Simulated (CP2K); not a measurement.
# One shape, several levels: singlet C2H3O+

Wanted: a comparison of 3 runs (B3LYP/def2-TZVP, PBE0/def2-TZVP, wB97X/def2-TZVP) of singlet C2H3O+. 

The calculation is run with CP2K 2026.2.

## 1. The structure to begin with

The species is C2H3O+ (6 atoms), meant as a singlet with charge +1. As SMILES of the parent species, `C[C]=O`. Geometry: relaxed at PBE0-D4/def2-TZVP. That shape belongs to the parent species and isn't relaxed for this state.

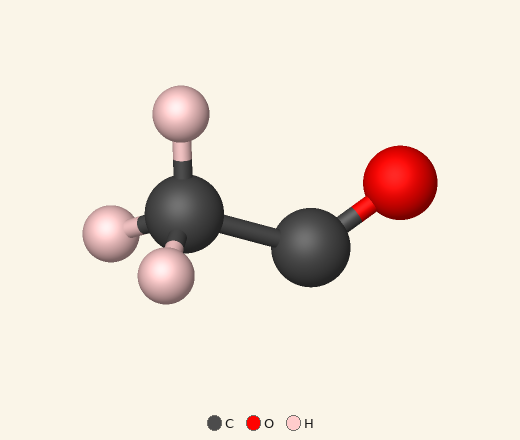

Viewed from a chosen angle; carbon dark grey, oxygen red, hydrogen pink.

## 2. The energy at B3LYP/def2-TZVP (run 1)

gas.inp

```
&FORCE_EVAL
    METHOD Quickstep
    &DFT
        BASIS_SET_FILE_NAME ./def2_tzvp.basis
        POTENTIAL_FILE_NAME POTENTIAL
        CHARGE 1
        ! Quickstep
        &QS
            METHOD GAPW
            EPS_DEFAULT 1.0E-10
        &END QS
        &MGRID
            CUTOFF 280
            REL_CUTOFF 50
            NGRIDS 4
        &END MGRID
        ! no periodic images
        &POISSON
            PERIODIC NONE
            POISSON_SOLVER MULTIPOLE
        &END POISSON
        &SCF
            SCF_GUESS ATOMIC
            EPS_SCF 1.0E-07
            MAX_SCF 150
            ADDED_MOS 3
            &DIAGONALIZATION
                ALGORITHM STANDARD
            &END DIAGONALIZATION
            &MIXING
                METHOD DIRECT_P_MIXING
                ALPHA 0.4
            &END MIXING
        &END SCF
        &XC
            &XC_FUNCTIONAL
                &HYB_GGA_XC_B3LYP
                &END HYB_GGA_XC_B3LYP
            &END XC_FUNCTIONAL
            &HF
                FRACTION 0.2
                &SCREENING
                    EPS_SCHWARZ 1.0E-10
                &END SCREENING
                &MEMORY
                    MAX_MEMORY 1050
                &END MEMORY
            &END HF
        &END XC
        ! extra output
        &PRINT
            &MOMENTS
                PERIODIC F
                REFERENCE COM
                MAX_MOMENT 1
            &END MOMENTS
            &MO ON
                ENERGIES T
                OCCUPATION_NUMBERS T
                NDIGITS 6
                &EACH
                    QS_SCF 0
                &END EACH
                ADD_LAST NUMERIC
            &END MO
            &LOWDIN ON
            &END LOWDIN
            &HIRSHFELD OFF
            &END HIRSHFELD
        &END PRINT
    &END DFT
    &SUBSYS
        ! vacuum box
        &CELL
            ABC 8.7 9.4 9.3
            PERIODIC NONE
        &END CELL
        &COORD
            C     -0.150600     0.360900    -0.246200
            C     -0.095300    -0.937800     0.496900
            O      0.811800    -1.439800     1.050900
            H     -0.929700     0.983800     0.196900
            H      0.814100     0.875700    -0.222400
            H     -0.450200     0.157100    -1.276100
        &END COORD
        &TOPOLOGY
            &CENTER_COORDINATES
            &END CENTER_COORDINATES
        &END TOPOLOGY
        &KIND C
            BASIS_SET def2-TZVP
            POTENTIAL ALL
            LEBEDEV_GRID 194
            RADIAL_GRID 100
        &END KIND
        &KIND O
            BASIS_SET def2-TZVP
            POTENTIAL ALL
            LEBEDEV_GRID 194
            RADIAL_GRID 100
        &END KIND
        &KIND H
            BASIS_SET def2-TZVP
            POTENTIAL ALL
            LEBEDEV_GRID 194
            RADIAL_GRID 100
        &END KIND
    &END SUBSYS
&END FORCE_EVAL

&GLOBAL
    PROJECT_NAME gas
    RUN_TYPE ENERGY
    PRINT_LEVEL MEDIUM
&END GLOBAL
```

The run is started by

```sh
$ OMP_NUM_THREADS=1 cp2k.psmp gas.inp > gas.out
```

Standard output:

```text
CP2K| version string:                                       CP2K version 2026.2
[...]
 GLOBAL| Method name                                                        CP2K
[...]
 GLOBAL| Run type                                                         ENERGY
[...]
 DFT| Spin restricted Kohn-Sham (RKS) calculation                            RKS
 DFT| Multiplicity                                                             1
[...]
 DFT| Charge                                                                   1
[...]
 FUNCTIONAL| HYB_GGA_XC_B3LYP:
[...]
 QS| Method:                                                                GAPW
[...]
 QS| Density cutoff [a.u.]:                                                140.0
[...]
 QS| Relative density cutoff [a.u.]:                                        25.0
[...]
                             - Atoms:                                          6
[...]
                             - Spherical basis functions:                    111
[...]
 Number of electrons:                                                         22
[...]
     1 P_Mix/Diag. 0.40E+00    6.6     0.30516192      -149.4020845816 -1.49E+02
[...]
    19 DIIS/Diag.  0.31E-06    1.6     0.00000006      -152.9337684373 -2.02E-12
  *** SCF run converged in    19 steps ***
[...]
  Overlap energy of the core charge distribution:               0.00000708308457
  Self energy of the core charge distribution:               -135.36703534257913
  Core Hamiltonian energy:                                    -20.17583553894540
  Hartree energy:                                              44.03517804503363
  Exchange-correlation energy:                                 -5.92577693415175
  Hartree-Fock Exchange energy:                                -3.84132617346203
[...]
                     Mulliken Population Analysis
 #  Atom  Element  Kind  Atomic population                           Net charge
       1     C        1          6.264882                             -0.264882
       2     C        1          5.569673                              0.430327
       3     O        2          7.871019                              0.128981
       4     H        3          0.769477                              0.230523
       5     H        3          0.755972                              0.244028
       6     H        3          0.768978                              0.231022
 # Total charge                             22.000000                  1.000000
[...]
  Dipole moment [Debye]
    X= -0.1645013E+01 Y=  0.1897501E+01 Z= -0.1560043E+01  Total=      2.9564021
 ENERGY| Total FORCE_EVAL ( QS ) energy [hartree]           -152.933768437275205
[...]
```

Run time: 37 s. Hardware: 1 thread of Intel Xeon Platinum 8488C (Sapphire Rapids), shared host; peak memory 0.62 GiB.

## 3. The energy at PBE0/def2-TZVP (run 2)

job.inp

```
&FORCE_EVAL
  METHOD QUICKSTEP
  &DFT
    BASIS_SET_FILE_NAME ./def2_tzvp.basis
    POTENTIAL_FILE_NAME POTENTIAL
    CHARGE 1
    MULTIPLICITY 1
    &QS
      METHOD GAPW
      EPS_DEFAULT 1.0E-10
    &END QS
    &MGRID
      CUTOFF 280
      REL_CUTOFF 50
      NGRIDS 4
    &END MGRID
    &POISSON
      PERIODIC NONE
      POISSON_SOLVER MULTIPOLE
    &END POISSON
    &SCF
      SCF_GUESS ATOMIC
      EPS_SCF 1.0E-06
      MAX_SCF 50
      &OT ON
        MINIMIZER CG
        PRECONDITIONER FULL_SINGLE_INVERSE
      &END OT
      &OUTER_SCF
        EPS_SCF 1.0E-06
        MAX_SCF 8
      &END OUTER_SCF
    &END SCF
    &XC
      &XC_FUNCTIONAL
        &HYB_GGA_XC_PBEH
        &END HYB_GGA_XC_PBEH
      &END XC_FUNCTIONAL
      &HF
        FRACTION 0.25
        &SCREENING
          EPS_SCHWARZ 1.0E-10
          SCREEN_ON_INITIAL_P F
        &END SCREENING
        &INTERACTION_POTENTIAL
          POTENTIAL_TYPE COULOMB
        &END INTERACTION_POTENTIAL
        &MEMORY
          MAX_MEMORY 1050
        &END MEMORY
      &END HF
    &END XC
    &PRINT
      &MOMENTS
        PERIODIC F
        REFERENCE COM
        MAX_MOMENT 1
      &END MOMENTS
      &MO_CUBES
        NLUMO 1
        NHOMO -1
        WRITE_CUBE F
      &END MO_CUBES
      &LOWDIN ON
      &END LOWDIN
      &HIRSHFELD OFF
      &END HIRSHFELD
    &END PRINT
  &END DFT
  &SUBSYS
    &CELL
      ABC [angstrom] 8.7 9.4 9.3
      PERIODIC NONE
    &END CELL
    &COORD
      UNIT bohr
      C     -0.2845928     0.6820022    -0.4652506
      C     -0.1800909    -1.7721852     0.9390049
      O      1.5340797    -2.7208277     1.9859132
      H     -1.7568784     1.8591126     0.3720871
      H      1.5384260     1.6548332    -0.4202751
      H     -0.8507547     0.2968760    -2.4114795
    &END COORD
    &TOPOLOGY
      &CENTER_COORDINATES
      &END CENTER_COORDINATES
    &END TOPOLOGY
    &KIND C
      BASIS_SET def2-TZVP
      POTENTIAL ALL
      LEBEDEV_GRID 194
      RADIAL_GRID 100
    &END KIND
    &KIND O
      BASIS_SET def2-TZVP
      POTENTIAL ALL
      LEBEDEV_GRID 194
      RADIAL_GRID 100
    &END KIND
    &KIND H
      BASIS_SET def2-TZVP
      POTENTIAL ALL
      LEBEDEV_GRID 194
      RADIAL_GRID 100
    &END KIND
  &END SUBSYS
&END FORCE_EVAL

&GLOBAL
  PROJECT_NAME job
  RUN_TYPE ENERGY
  PRINT_LEVEL MEDIUM
&END GLOBAL
```

The run is started by

```sh
$ OMP_NUM_THREADS=1 cp2k.psmp -i job.inp -o job.out
```

Standard output:

```text
CP2K| version string:                                       CP2K version 2026.2
[...]
 GLOBAL| Method name                                                        CP2K
[...]
 GLOBAL| Run type                                                         ENERGY
[...]
 DFT| Spin restricted Kohn-Sham (RKS) calculation                            RKS
 DFT| Multiplicity                                                             1
[...]
 DFT| Charge                                                                   1
[...]
 FUNCTIONAL| HYB_GGA_XC_PBEH:
[...]
 QS| Method:                                                                GAPW
[...]
 QS| Density cutoff [a.u.]:                                                140.0
[...]
 QS| Relative density cutoff [a.u.]:                                        25.0
[...]
                             - Atoms:                                          6
[...]
                             - Spherical basis functions:                    111
[...]
 Number of electrons:                                                         22
[...]
     1 OT CG       0.80E-01    6.7     0.51224689      -141.1446949056 -1.41E+02
[...]
    31 OT CG       0.19E-01    1.5     0.00000072      -152.7518009190 -1.61E-11
  *** SCF run converged in    31 steps ***
[...]
  Overlap energy of the core charge distribution:               0.00000708308394
  Self energy of the core charge distribution:               -135.36703534257913
  Core Hamiltonian energy:                                    -20.28957587445859
  Hartree energy:                                              44.20584461070924
  Exchange-correlation energy:                                 -5.58385169036626
  Hartree-Fock Exchange energy:                                -4.80151972440667
[...]
                     Mulliken Population Analysis
 #  Atom  Element  Kind  Atomic population                           Net charge
       1     C        1          6.288026                             -0.288026
       2     C        1          5.568705                              0.431295
       3     O        2          7.879294                              0.120706
       4     H        3          0.759233                              0.240767
       5     H        3          0.746047                              0.253953
       6     H        3          0.758694                              0.241306
 # Total charge                             22.000000                  1.000000
[...]
 HOMO - LUMO gap [eV] :    7.360349
 ENERGY| Total FORCE_EVAL ( QS ) energy [hartree]           -152.751800918954387
[...]
```

Wall time 3.4 min (1 thread of Intel Xeon Platinum 8488C (Sapphire Rapids), shared host); peak memory 0.62 GiB.

## 4. A single-point energy at wB97X/def2-TZVP (run 3)

mol.inp

```
&GLOBAL
 PROJECT_NAME mol
 RUN_TYPE ENERGY
 PRINT_LEVEL MEDIUM
&END GLOBAL

&FORCE_EVAL
 METHOD QS
 &DFT
  BASIS_SET_FILE_NAME ./def2_tzvp.basis
  POTENTIAL_FILE_NAME POTENTIAL
  CHARGE 1
  MULTIPLICITY 1
  # Quickstep
  &QS
   METHOD GAPW
   EPS_DEFAULT 1.0E-10
  &END QS
  &MGRID
   CUTOFF 280
   REL_CUTOFF 50
   NGRIDS 4
  &END MGRID
  # isolated system
  &POISSON
   PERIODIC NONE
   POISSON_SOLVER MULTIPOLE
  &END POISSON
  &SCF
   SCF_GUESS ATOMIC
   EPS_SCF 1.0E-07
   MAX_SCF 100
   ADDED_MOS 10
   &DIAGONALIZATION
    ALGORITHM STANDARD
   &END DIAGONALIZATION
   &MIXING
    METHOD DIRECT_P_MIXING
    ALPHA 0.4
   &END MIXING
  &END SCF
  &XC
   &XC_FUNCTIONAL
    &HYB_GGA_XC_WB97X
    &END HYB_GGA_XC_WB97X
   &END XC_FUNCTIONAL
   &HF
    FRACTION 1.0
    &SCREENING
     EPS_SCHWARZ 1.0E-10
     SCREEN_ON_INITIAL_P F
    &END SCREENING
    &INTERACTION_POTENTIAL
     POTENTIAL_TYPE MIX_CL
     SCALE_COULOMB 0.157706
     SCALE_LONGRANGE 0.842294
     OMEGA 0.3
    &END INTERACTION_POTENTIAL
    &MEMORY
     MAX_MEMORY 1050
    &END MEMORY
   &END HF
  &END XC
  &PRINT
   &MOMENTS
    PERIODIC F
    REFERENCE COM
    MAX_MOMENT 1
   &END MOMENTS
   &MO ON
    ENERGIES T
    OCCUPATION_NUMBERS T
    NDIGITS 6
    &EACH
     QS_SCF 0
    &END EACH
    ADD_LAST NUMERIC
   &END MO
   &LOWDIN ON
   &END LOWDIN
   &HIRSHFELD OFF
   &END HIRSHFELD
  &END PRINT
 &END DFT
 # atoms, cell and kinds
 &SUBSYS
  &CELL
   ABC [angstrom] 8.7 9.4 9.3
   PERIODIC NONE
  &END CELL
  &COORD
   C      4.257200     5.288900     4.516400
   C      4.312500     3.990200     5.259500
   O      5.219600     3.488200     5.813500
   H      3.478100     5.911800     4.959500
   H      5.221900     5.803700     4.540200
   H      3.957600     5.085100     3.486500
  &END COORD
  &KIND C
   BASIS_SET def2-TZVP
   POTENTIAL ALL
   LEBEDEV_GRID 194
   RADIAL_GRID 100
  &END KIND
  &KIND O
   BASIS_SET def2-TZVP
   POTENTIAL ALL
   LEBEDEV_GRID 194
   RADIAL_GRID 100
  &END KIND
  &KIND H
   BASIS_SET def2-TZVP
   POTENTIAL ALL
   LEBEDEV_GRID 194
   RADIAL_GRID 100
  &END KIND
 &END SUBSYS
&END FORCE_EVAL
```

The run is started by

```sh
$ OMP_NUM_THREADS=1 cp2k.psmp -i mol.inp -o mol.out
```

Standard output:

```text
CP2K| version string:                                       CP2K version 2026.2
[...]
 GLOBAL| Method name                                                        CP2K
[...]
 GLOBAL| Run type                                                         ENERGY
[...]
 DFT| Spin restricted Kohn-Sham (RKS) calculation                            RKS
 DFT| Multiplicity                                                             1
[...]
 DFT| Charge                                                                   1
[...]
 FUNCTIONAL| HYB_GGA_XC_WB97X:
[...]
 QS| Method:                                                                GAPW
[...]
 QS| Density cutoff [a.u.]:                                                140.0
[...]
 QS| Relative density cutoff [a.u.]:                                        25.0
[...]
                             - Atoms:                                          6
[...]
                             - Spherical basis functions:                    111
[...]
 Number of electrons:                                                         22
[...]
     1 P_Mix/Diag. 0.40E+00    6.5     0.29802858      -149.3833750131 -1.49E+02
[...]
    21 DIIS/Diag.  0.16E-06    1.3     0.00000006      -152.8875788550  1.51E-12
  *** SCF run converged in    21 steps ***
[...]
  Overlap energy of the core charge distribution:               0.00000708308457
  Self energy of the core charge distribution:               -135.36703534257913
  Core Hamiltonian energy:                                    -20.26094577323927
  Hartree energy:                                              44.16004540505823
  Exchange-correlation energy:                                 -4.17408209176149
  Hartree-Fock Exchange energy:                                -5.95050828769386
[...]
                     Mulliken Population Analysis
 #  Atom  Element  Kind  Atomic population                           Net charge
       1     C        1          6.307459                             -0.307459
       2     C        1          5.523952                              0.476048
       3     O        2          7.899725                              0.100275
       4     H        3          0.761072                              0.238928
       5     H        3          0.747124                              0.252876
       6     H        3          0.760668                              0.239332
 # Total charge                             22.000000                  1.000000
[...]
  Dipole moment [Debye]
    X= -0.1666926E+01 Y=  0.1824224E+01 Z= -0.1525902E+01  Total=      2.9042746
 ENERGY| Total FORCE_EVAL ( QS ) energy [hartree]           -152.887578855012890
[...]
```

Wall time 34 s (1 thread of Intel Xeon Platinum 8488C (Sapphire Rapids), shared host); peak memory 0.62 GiB.

## 5. Overview of the runs

| run | level | SCF convergence threshold | iteration cap | energy (Eh) | HOMO energy (eV) | LUMO energy (eV) | HOMO–LUMO gap (eV) | wall time |
| --- | --- | --- | --- | --- | --- | --- | --- | --- |
| 1 | B3LYP/def2-TZVP | 1e-07 | 150 | -152.933768 | -18.42 | -11.60 | 6.82 | 37 s |
| 2 | PBE0/def2-TZVP | 1e-06 | 50 | -152.751801 | -18.64 | -11.28 | 7.36 | 3.4 min |
| 3 | wB97X/def2-TZVP | 1e-07 | 100 | -152.887579 | -21.14 | -8.84 | 12.30 | 34 s |

## 6. What came out

| quantity | value |
| --- | --- |
| run 3: total energy | -152.88758 Eh |
| run 3: HOMO energy | -21.14 eV |
| run 3: LUMO energy | -8.84 eV |
| run 3: HOMO–LUMO gap | 12.30 eV |

In words: The HOMO–LUMO gap runs from 6.82 eV (B3LYP/def2-TZVP) to 12.30 eV (wB97X/def2-TZVP). Totals of different functionals can't be ranked against each other. All runs together took 4.6 min, the longest 3.4 min.
